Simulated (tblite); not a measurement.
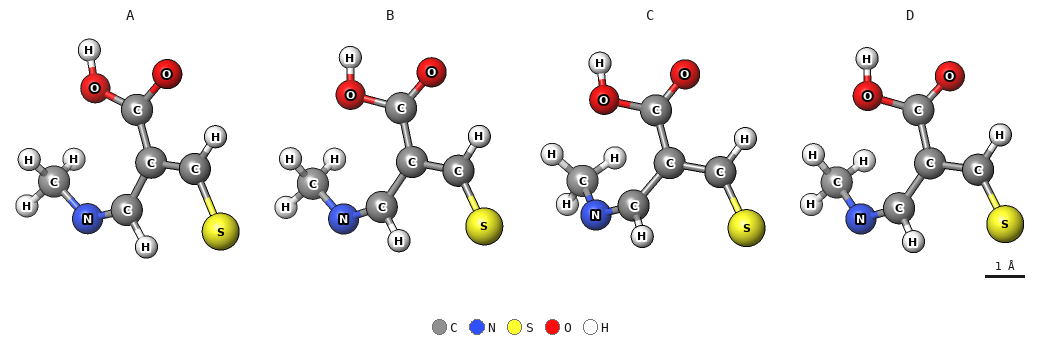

4 geometries from one relaxation of C5H6NO2S (charge −1), in shuffled order. Style: ball-and-stick. Shown at a tilt.

These are results of GFN2-xTB geometry optimisation, gas phase (tblite 0.8.0), not measurements. 

Order the frames from highest to lowest energy.

A, B, D, C. They are steps 0, 44, 53, 117, at +139.3 kJ/mol, +11.8 kJ/mol, +7.36 kJ/mol relative to the last. The energy falls by 139.3 kJ/mol in 117 geometry steps. The atom that moves furthest after the best rigid fit is an H atom (1.01 Å). By element the largest moves are H 1.01 Å, O 0.88 Å, C 0.53 Å, N 0.42 Å, S 0.30 Å. Near-neighbour distances that change, for instance: C–S 1.801 → 1.661 Å, C–O 1.312 → 1.225 Å, C–H 1.149 → 1.095 Å, C–C 1.347 → 1.390 Å. Bond angles that change, for instance: C–O–H 123.8° → 107.0°, C–C–O 131.0° → 114.7°, H–C–H 99.3° → 109.1°. Groups turn about C–C by about 30°, C–N by about 30°. The run took 1.3 s on 1 thread of Arm Neoverse N1, on a shared host.
